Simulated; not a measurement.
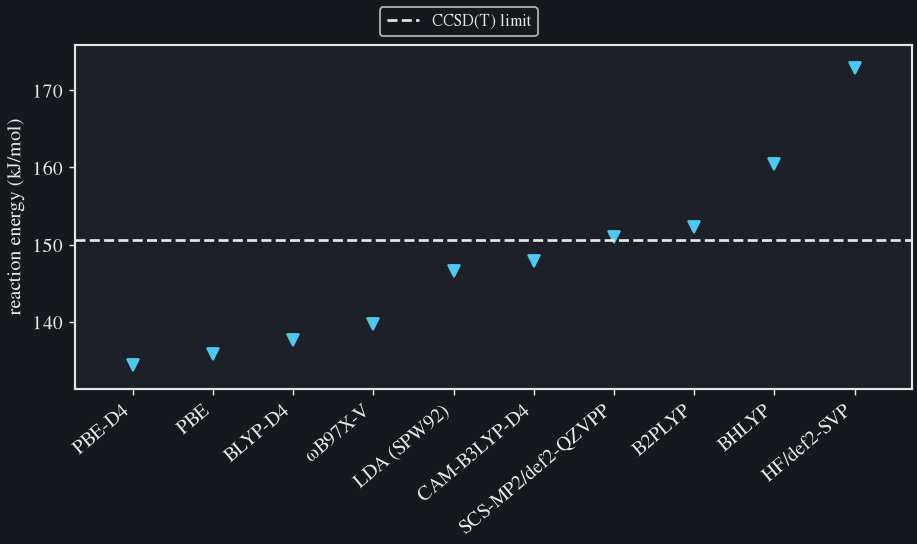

Electronic reaction energy of Sb₂H₃F ([F][SbH][SbH2]) + SiNH₄OF (N[SiH](O)F) → SiSbNH₆O (N[SiH](O)[SbH2]) + SbHF₂ ([F][SbH][F]) (SMILES in brackets) at several levels (functionals in def2-TZVPP unless a basis is named), isolated molecules at PBE0-D4 triple-zeta geometries, minima by their frequencies, no zero-point or thermal terms. The line is frozen-core CCSD(T) at the basis limit (MP2 extrapolated from triple and quadruple zeta, plus CCSD(T) less MP2 in a smaller set). B2PLYP holds a correlation term that converges slowly with the basis, so part of the distance to the limit is basis error. No dispersion term is added to PBE, B2PLYP and BHLYP. The distance of SCS-MP2/def2-QZVPP and HF/def2-SVP to the limit includes basis error. Core potentials past Kr.

Question: Which level comes closest to the line (CCSD(T) limit), and which misses most?

Answer: Closest SCS-MP2/def2-QZVPP (151.0 kJ/mol), against 150.6 kJ/mol; farthest HF/def2-SVP (172.8 kJ/mol).

Question: Give the values.

Answer:
| level | kJ/mol | less CCSD(T) limit |
| --- | --- | --- |
| PBE-D4 | 134.4 | −16.2 |
| PBE | 135.8 | −14.8 |
| BLYP-D4 | 137.6 | −12.9 |
| ωB97X-V | 139.7 | −10.8 |
| LDA (SPW92) | 146.5 | −4.0 |
| CAM-B3LYP-D4 | 147.9 | −2.7 |
| SCS-MP2/def2-QZVPP | 151.0 | 0.4 |
| B2PLYP | 152.3 | 1.7 |
| BHLYP | 160.4 | 9.9 |
| HF/def2-SVP | 172.8 | 22.3 |
| CCSD(T) limit | 150.6 | 0.0 |

Known limits of this run: outer-core shells are correlated without core-valence functions, which makes the correlated values less sure; spin-orbit coupling is left out, and with Sb it can shift these values.
